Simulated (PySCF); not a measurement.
## NMR shielding calculation of C3H4BrF3Si

C3H4BrF3Si, computed with GIAO PW91/6-31G NMR shielding, non-relativistic, gas phase (PySCF 2.14.0).

The geometry comes from this level: GFN2-xTB. Figures and captions count atoms from 1; the log counts them from 0 in places.

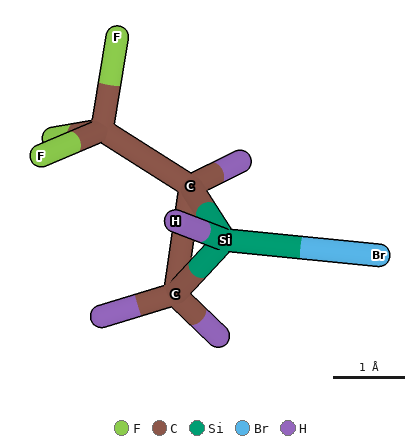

The structure as given in the input (stick view, seen at a tilt).

**Input**
```
{"job": {"kind": "nmr", "xc": "PW91", "basis": "6-31G", "pop": false}, "charge": 0, "multiplicity": 1}
F      1.053634    -1.427981     0.923229
C     -0.272970    -1.300982     0.698752
F     -0.634999    -2.402181     0.014311
F     -0.861181    -1.400533     1.904565
C     -0.600704    -0.030505     0.006404
C      0.275314     0.257750    -1.241563
Si     0.613272     1.400025     0.203696
Br    -0.344328     3.382626     0.090512
H     -1.672262     0.086928    -0.106824
H      0.972836    -0.526756    -1.501449
H     -0.268218     0.606460    -2.110041
H      1.740804     1.354463     1.092379
```

The first line tells a small driver script what to run in PySCF; the rest is the geometry in Å.

Hardware: 1 CPU thread, shared host.

Run as:
```bash
OMP_NUM_THREADS=1 python <driver script> task.json out
```

**What the program printed**
```
coarse grid: 55072 points
cycle   1  E = -3279.1591366575  dE =  2.569e-01  |g| = 1.032e+00  |ddm| = 3.707e+00
cycle   2  E = -3278.6336854626  dE =  5.255e-01  |g| = 1.944e+00  |ddm| = 2.778e+00
cycle   3  E = -3279.3794739868  dE = -7.458e-01  |g| = 1.031e-01  |ddm| = 1.843e+00
cycle   4  E = -3279.3810828422  dE = -1.609e-03  |g| = 6.169e-02  |ddm| = 1.883e-01
cycle   5  E = -3279.3818085783  dE = -7.257e-04  |g| = 1.704e-02  |ddm| = 7.748e-02
cycle   6  E = -3279.3818725297  dE = -6.395e-05  |g| = 3.956e-03  |ddm| = 2.468e-02
cycle   7  E = -3279.3818762881  dE = -3.758e-06  |g| = 1.065e-03  |ddm| = 7.280e-03
final grid: 114928 points
cycle   8  E = -3279.3818567203  dE =  6.181e-07  |g| = 1.891e-03  |ddm| = 5.120e-03
cycle   9  E = -3279.3818540501  dE =  2.670e-06  |g| = 3.597e-03  |ddm| = 7.879e-03
cycle  10  E = -3279.3818577395  dE = -3.689e-06  |g| = 2.398e-04  |ddm| = 5.138e-03
cycle  11  E = -3279.3818577572  dE = -1.773e-08  |g| = 5.524e-05  |ddm| = 4.247e-04
cycle  12  E = -3279.3818577579  dE = -6.535e-10  |g| = 1.051e-05  |ddm| = 7.645e-05
```

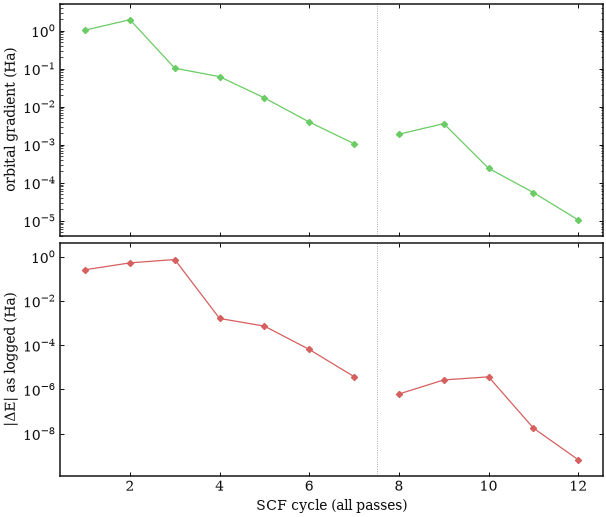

Convergence of the self-consistent field: orbital gradient and size of the energy change against the SCF cycle. The dotted line marks the change from a coarse to the final integration grid. The first 7 cycles use a coarse grid, the final grid takes over at cycle 8, and the field converges after 12 cycles in all.

```
converged SCF energy = -3279.3818577579

GIAO shielding tensors (ppm)
atom      isotropic    diamagn.    paramagn.     s11        s22        s33       span
  0 F      249.684     476.891    -227.206    159.412    244.575    345.066    185.654
  1 C       59.317     240.260    -180.943     48.826     61.258     67.867     19.041
  2 F      242.223     473.628    -231.405    158.230    240.525    327.915    169.684
  3 F      237.181     473.310    -236.129    147.463    234.434    329.647    182.184
  4 C      173.490     255.749     -82.259    141.743    161.324    217.404     75.661
  5 C      185.637     254.724     -69.087    165.994    181.853    209.063     43.070
  6 Si     458.599     880.989    -422.391    323.140    382.911    669.745    346.604
  7 Br    2851.620    3120.993    -269.373   2668.660   2735.488   3150.712    482.052
  8 H       31.011      30.900       0.111     25.480     30.435     37.117     11.637
  9 H       31.336      30.716       0.620     25.587     29.402     39.018     13.431
 10 H       31.448      30.744       0.705     26.679     28.005     39.661     12.982
 11 H       28.985      29.465      -0.479     22.247     27.976     36.733     14.486
```

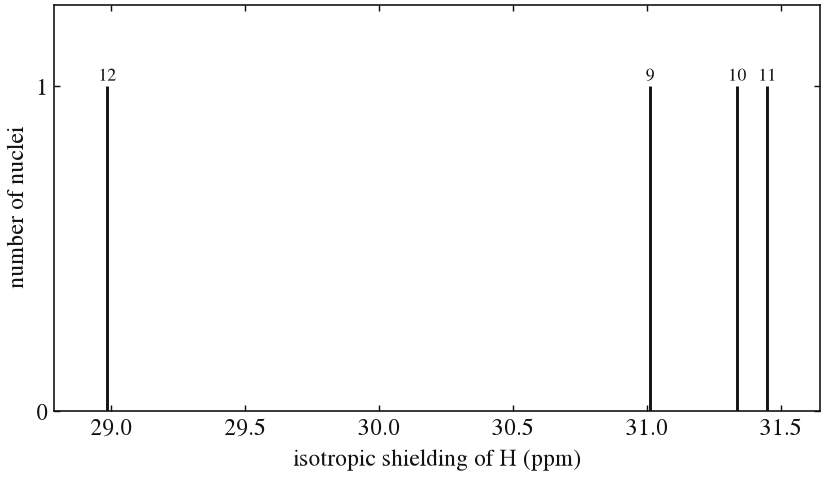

Isotropic shieldings of the hydrogen nuclei in this fixed geometry, labelled by atom number; shielding grows to the right, so chemical shift grows to the left. The least shielded is H12 (29.0 ppm), the most shielded H11 (31.4 ppm).

**Summary**

```tsv
quantity	value
outcome	converged
total energy	−3279.381858 hartree
HOMO	−6.55 eV
LUMO	−1.47 eV
dipole moment	1.50 D
isotropic shielding, F	237.2 to 249.7 ppm
isotropic shielding, C	59.3 to 185.6 ppm
isotropic shielding, Si	458.6 ppm
isotropic shielding, Br	2851.6 ppm
isotropic shielding, H	29.0 to 31.4 ppm
wall time	28 s
peak memory	0.61 GiB
```

Settings chosen away from the usual ones: PW91/6-31G. Spin–orbit coupling is left out, which matters for the heavy atoms.

Hardware used: one thread of Arm Neoverse N1. The machine was shared with other jobs.
